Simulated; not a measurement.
GdAg: single-point calculation (part 1 of 2)

The run: single-point calculation of GdAg (Pm-3m, 2 atoms in the cell). Method and program: DFT LDA+U, spin-orbit coupling, plane waves, PAW, Ueff = 4 eV on Gd f.

It belongs to a series of runs on one base structure; here: spin-orbit coupling, moments along [1, 1, 0].

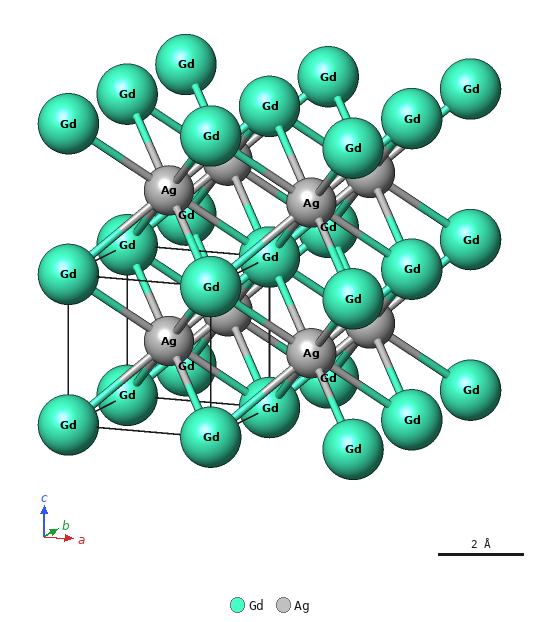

Fig. 1: The input geometry (ball-and-stick view of the cell of the calculation, repeated 2 × 2 × 2, seen slightly off an axis). An atom can appear more than once, as a periodic image.

### The input
```yaml
crystal:
  lattice:
    - [3.6599976112, 0.0, 0.0]
    - [0.0, 3.6599976112, 0.0]
    - [0.0, 0.0, 3.6599976112]
  atoms:
    - { symbol: Gd, position: [0.0, 0.0, 0.0], spin: 7.83, spin_axis: [1.0, 1.0, 0.0] }
    - { symbol: Ag, position: [0.5, 0.5, 0.5] }
basis:
  ecutwfc: 420
  ecutrho_ratio: 4
kpoints:
  mp_grid: { grid: [8, 8, 8] }
hamiltonian:
  xc: lda
  hubbard: { sites: [{ species: Gd, l: f, u_eff: 4.0 }] }
scf:
  occupations: { method: gaussian, width: 0.05 }
  lower_state_search: "off"
  convergence: { dr2_threshold: 1.0e-09 }
output:
  forces: true
  stress: true
  eigenvalues: true
  populations: true
  hubbard: { sites: [{ species: Gd, l: f }] }
magnetization:
  noncollinear: true
  spin_orbit: true
checkpoint:
  read: start.run
  write: ck
  compress: false
  write_wavefunctions: false
  write_every: 100000
```

Run as:
```bash
dft run input.yaml --threads 4 --pin off --max-ram 9216MiB --backend cpu --events-out ev --progress --plain --runs-dir out
```

### What the program printed
```
Warning: output.stress: scf.convergence.dr2_threshold = 1e-9 eV is looser than the 2e-10 eV advised for a printed stress (1e-10 eV for each atom of the cell: 2). What an SCF threshold leaves in a stress goes as its square root, and in the free energy as the threshold itself, and one threshold admits the most on a small cell: of the crystals measured, under no hybrid functional and no lock of the moments, on runs that ended without the residual-converged pass, on stresses that held no estimate of that error, the worst erred by over 100 MPa in a component at 1e-7 eV an atom and by under 5 at 1e-10. Set scf.convergence.dr2_threshold to 2e-10 eV or tighter. The threshold is an SCF's pass mark: one that does not reach it within its budget of iterations ends unconverged, or closes short of it on a stop that the run arms, and scf.convergence.dr2_threshold's page says what that costs each kind of run
Warning: checkpoint.read: spin treatment differs: saved collinear, current noncollinear; the saved charge density seeds this run and the saved magnetisation is carried along the axis that this deck's starting moments share; the saved density holds an absolute magnetisation of 7.3e0 μB; saved orbitals are not carried; the saved PAW projector densities are carried along that axis; the saved DFT+U occupations are carried along that axis
Gd: projections on atomic orbitals take those of the free atom [Kr 4d10] 4f7 5s2 5p6 5d1 6s2, of charge +0.00 (hamiltonian.pseudopotentials.projection_atoms); the dataset's partial waves leave at most 3.2e-4 of an orbital's norm unspanned inside its sphere
Ag: projections on atomic orbitals take those of the free atom [Ar 3d10] 4s2 4p6 4d10 5s1, of charge +0.00 (hamiltonian.pseudopotentials.projection_atoms); the dataset's partial waves leave at most 9.1e-8 of an orbital's norm unspanned inside its sphere
band count auto-derived: 50, from the close of a first SCF at 46 (N_el = 37.0; filled up to band 37; 46 by the electrons, moments and atoms)
Engine: dft, x86_64-unknown-linux-gnu
Pseudopotentials: kind: paw_fr
Pseudopotential: Gd, paw_fr, valence charge 18, recommended cutoff 420 eV (normal), Gd.paw#standard-fr
Pseudopotential: Ag, paw_fr, valence charge 19, recommended cutoff 420 eV (normal), Ag.paw#standard-fr
Functional definition: SPW92
  exchange = slater_x
  correlation = pw_c
Crystal: 2 atoms, lattice volume = 49.028 Å³
Basis set: ecut = 420 eV, 949 PW (Γ)
Bands: 46, of which v1, the nominal top of the filled ones, is band 37 counted from 1 (36 counted from 0)
Symmetry: 4 space group operations + 4 with time reversal
Magnetic group: BNS 65.486 (UNI 584), of the structure as read, at distance tolerance 3.7e-5 Å
k-points: 105 of 512 (time reversal used)
Projection manifold: j_resolved (fully-relativistic pseudo-atomic orbitals)
Non-local potential: Gd, projectors of the file, l = 0: 3, l = 1: 4, l = 2: 4, l = 3: 6
Non-local potential: Ag, projectors of the file, l = 0: 3, l = 1: 4, l = 2: 4, l = 3: 2
PAW form: soft (Blöchl's): semilocal exchange-correlation on the pseudo side does not see the compensation charge
PAW frozen core: Gd, regenerated for the run's functional, and the local potential with it (the file was generated under x = pbe(κ = 0.804, μ = 0.2195149727645171), c = pbe(β = 0.06672455060314922))
PAW frozen core: Ag, regenerated for the run's functional, and the local potential with it (the file was generated under x = pbe(κ = 0.804, μ = 0.2195149727645171), c = pbe(β = 0.06672455060314922))
PAW one-centre angular grid: Gd, 590 points (default); XC on 64 Gauss nodes
PAW one-centre angular grid: Ag, 590 points (default); XC on 64 Gauss nodes
Initial density: read from a saved state, or passed on in memory by an earlier SCF of this step, an earlier step, the calling program or the single point that the run made first
Starting moments: Σ|m| = 7.83 μB on 1 of 2 sites; this step starts from the density that it was given
Initial wavefunctions: pseudopotential atomic-orbital guess
Functional: x = slater, c = lda
iter 1 solved again at ethr=4.24e-6 eV; its pass at ethr=3.10e-3 eV (dr2=1.57e-3 eV) is discarded
SCF iter   1: F=—  HF=-16597.364661 eV  |F-HF|=—  |Δ(HF+E_count)|=         —  Δρ=4.68e-3  dr2=1.63e-3  dr2_m=9.59e-4  ethr=4.24e-6  |M|=7.21e0 ∫|m|=7.24e0 μB  |m|>n=0.0e0 m-floor=0.0e0 τ_xc=5.0e-18  β_m=0.30  ⟨swp⟩=2.9  Hψ=32630  notcnv=0
preconditioner: auto → Kerker (q_TF=auto, 2.603 Å⁻¹)  [metal: Δε(μ)=0.026 eV  Ē_g=10.239 eV  σ=0.050 eV  W_gap=0.27  n_scr=18 (ndim 8)  ℏωp=27.6 eV  f_vac=0.000  D(μ)=2.54/eV (n_scr^D=26)]
spin=Noncollinear: Kerker preconditioning applied to the charge; magnetization (m_x, m_y, m_z) channels mix plain (no charge-response kernel on spin).
SCF iter   2: F=—  HF=-16597.380415 eV  |F-HF|=—  |Δ(HF+E_count)|=   1.58e-2  Δρ=3.48e-3  dr2=1.03e-3  dr2_m=8.84e-4  ethr=4.24e-6  |M|=7.21e0 ∫|m|=7.23e0 μB  |m|>n=0.0e0 m-floor=0.0e0 τ_xc=9.0e-18  β_m=0.54  ⟨swp⟩=3.2  Hψ=9510  notcnv=0  defer=7
SCF iter   3: F=—  HF=-16597.414375 eV  |F-HF|=—  |Δ(HF+E_count)|=   3.40e-2  Δρ=9.15e-4  dr2=2.34e-4  dr2_m=1.98e-4  ethr=2.79e-6  |M|=7.19e0 ∫|m|=7.22e0 μB  |m|>n=0.0e0 m-floor=0.0e0 τ_xc=9.1e-18  β_m=0.58  ⟨swp⟩=3.4  Hψ=11736  notcnv=0  defer=14
SCF iter   4: F=—  HF=-16597.418160 eV  |F-HF|=—  |Δ(HF+E_count)|=   3.78e-3  Δρ=7.94e-4  dr2=8.06e-5  dr2_m=1.18e-4  ethr=6.31e-7  |M|=7.18e0 ∫|m|=7.21e0 μB  |m|>n=0.0e0 m-floor=0.0e0 τ_xc=8.9e-18  β_m=0.79  ⟨swp⟩=3.2  Hψ=11573  notcnv=0  defer=37
SCF iter   5: F=—  HF=-16597.418273 eV  |F-HF|=—  |Δ(HF+E_count)|=   1.14e-4  Δρ=3.14e-4  dr2=4.04e-5  dr2_m=7.09e-6  ethr=2.18e-7  |M|=7.17e0 ∫|m|=7.20e0 μB  |m|>n=0.0e0 m-floor=0.0e0 τ_xc=9.0e-18  β_m=0.74  ⟨swp⟩=2.2  Hψ=8746  notcnv=0  defer=37
SCF iter   6: F=—  HF=-16597.418272 eV  |F-HF|=—  |Δ(HF+E_count)|=   1.17e-6  Δρ=8.45e-5  dr2=1.66e-6  dr2_m=2.04e-6  ethr=1.09e-7  |M|=7.18e0 ∫|m|=7.20e0 μB  |m|>n=0.0e0 m-floor=0.0e0 τ_xc=9.1e-18  β_m=0.87  ⟨swp⟩=2.0  Hψ=8466  notcnv=0  defer=37
SCF iter   7: F=—  HF=-16597.418271 eV  |F-HF|=—  |Δ(HF+E_count)|=   1.41e-6  Δρ=5.59e-5  dr2=1.41e-6  dr2_m=6.06e-7  ethr=4.48e-9  |M|=7.18e0 ∫|m|=7.20e0 μB  |m|>n=0.0e0 m-floor=0.0e0 τ_xc=9.0e-18  β_m=0.93  ⟨swp⟩=2.8  Hψ=9244  notcnv=0  defer=40
SCF iter   8: F=—  HF=-16597.418273 eV  |F-HF|=—  |Δ(HF+E_count)|=   2.27e-6  Δρ=1.42e-5  dr2=7.74e-8  dr2_m=1.56e-8  ethr=3.81e-9  |M|=7.17e0 ∫|m|=7.20e0 μB  |m|>n=0.0e0 m-floor=0.0e0 τ_xc=8.8e-18  β_m=0.97  ⟨swp⟩=2.5  Hψ=8538  notcnv=0  defer=40
SCF iter   9: F=—  HF=-16597.418273 eV  |F-HF|=—  |Δ(HF+E_count)|=   6.35e-8  Δρ=2.15e-6  dr2=1.69e-9  dr2_m=2.46e-10  ethr=2.09e-10  |M|=7.18e0 ∫|m|=7.20e0 μB  |m|>n=0.0e0 m-floor=0.0e0 τ_xc=8.8e-18  β_m=0.98  ⟨swp⟩=2.8  Hψ=8423  notcnv=0  defer=40
SCF iter  10: F=—  HF=-16597.418273 eV  |F-HF|=—  |Δ(HF+E_count)|=   4.73e-9  Δρ=6.13e-7  dr2=2.33e-10  dr2_m=2.54e-11  ethr=2.70e-12  |M|=7.18e0 ∫|m|=7.20e0 μB  |m|>n=0.0e0 m-floor=0.0e0 τ_xc=8.9e-18  β_m=0.99  ⟨swp⟩=8.2  Hψ=24003  notcnv=0
SCF iter  11: F=-16597.418273 eV  HF=-16597.418273 eV  |F-HF|=1.46e-11  |Δ(HF+E_count)|=  4.29e-10  Δρ=1.64e-7  dr2=1.48e-11  dr2_m=7.77e-13  ethr=1.00e-12  |M|=7.18e0 ∫|m|=7.20e0 μB  |m|>n=0.0e0 m-floor=0.0e0 τ_xc=9.1e-18  ⟨swp⟩=5.4  Hψ=16372  notcnv=0
SCF 1, on 46 bands, converged in 11 iterations: F = -16597.418273 eV; the run's SCF on all bands comes behind
  greatest PAW one-centre occupation: 1.003 electrons in one spin orbital (limit 2), on the Ag atom at site 1 (counted from 0), in its partial waves of l = 0
The result of the SCF on 46 bands, without a stress, told ahead of the SCF on all bands, whose result is the run's:
SCF converged after 11 iterations
Magnetization: |M| = 7.1750 μB,  M = (+5.0735, +5.0735, -0.0000) μB
Absolute magnetization: 7.2062 μB (∫|m|, with the PAW one-centre terms)
  site 0: m = (+4.9920, +4.9920, -0.0000) μB, |m| = 7.0597 μB  (R = 1.31 Å)
  site 1: m = (-0.0037, -0.0037, +0.0000) μB, |m| = 0.0052 μB  (R = 1.31 Å)
Free energy (F): -16597.418273 eV
Harris-Foulkes:  -16597.418273 eV  (|F-HF|=1.46e-11)
Internal energy: -16597.415129 eV  (E = F + TS)
E sigma→0 (E₀):  -16597.416701 eV
Entropy (-TS):   -0.003144 eV (-1.572 meV/atom)
Fermi energy:    14.218905 eV
--- Per-component energies (eV) ---
  E_band       = -321.859288
  E_kinetic    = 930.947925
  E_local      = -4519.421658  (includes V_loc(G=0)·N_el)
  E_nonlocal   = 375.314567
  E_hartree    = 1955.534489
  E_xc         = -415.475528
  E_vxc        = -487.746251  (∫ρ·V_xc dr)
  E_hubbard    = 0.060436  (on-site DFT+U / exact-exchange correction)
  E_vhub       = -13.928627  (the Hubbard potential's part of the band-sum identity)
  E_paw        = -10024.063350  (= ΣΔE_a)
  E_vpaw       = -518.094696  (= ΣTr[D̂ρ^β])
  E_aug_tail   = 0.000249  (compensation charges beyond the density's cutoff)
  E_ewald      = -4902.321147
  E_core_change = 2.008887  (= ΣΔE_core)
  E_smearing   = -0.003144  (= −TS)
  E_closure    = 0.000000  (closes the sum)
  Σ components = -16597.418273   (vs F -16597.418273, Δ=0.00e0)
--- Hubbard shell moments (per corrected site; Tr N, ν in electrons; μ in μ_B) ---
  shell 0: Tr N=7.0247  μ_S=(+4.8927, +4.8927, +0.0000)  μ_L=(+0.0216, +0.0216, +0.0000)  μ=(+4.9143, +4.9143, +0.0000)  ν=0.2233 along (+0.707, +0.707, +0.000)
--- Forces (eV/Å), atoms counted from 1 ---
  atom   1  Gd     0.00000000     0.00000000     0.00000000
  atom   2  Ag    -0.00000000    -0.00000000     0.00000000
  max |Σ_I F_I| component: 1.73e-18 eV/Å
--- Band table (eV; the first three rows and the last of 105) ---
  k-point 0: bands = ["-77.9749", "-77.9734", "-45.1008", "-45.1003", "-39.9131", "-39.9125", "-39.9118", "-39.9112", "-31.4048", "-28.4563", "-11.2770", "-10.5503", "-7.3628", "-6.3397", "-5.7129", "-5.2030", "6.5723", "6.6666", "6.7851", "6.8720", "7.0050", "7.1072", "7.2393", "7.9053", "8.1741", "8.7634", "8.7636", "8.8061", "8.8065", "9.5699", "9.5734", "9.5779", "9.5816", "9.8329", "9.8371", "14.3885", "14.3888", "15.0821", "15.0835", "15.5908", "15.6787", "15.8113", "15.8813", "16.0015", "16.0731", "16.1958"]
```

Time and hardware: the LDA+U single point with spin-orbit coupling behind this (2 atoms in its input) took 1.8 min of wall time on 4 threads of Intel Xeon at 2.5 GHz (Skylake/Cascade Lake), with a peak memory of 1.2 GiB. The host was shared with other jobs. The program was a development build.
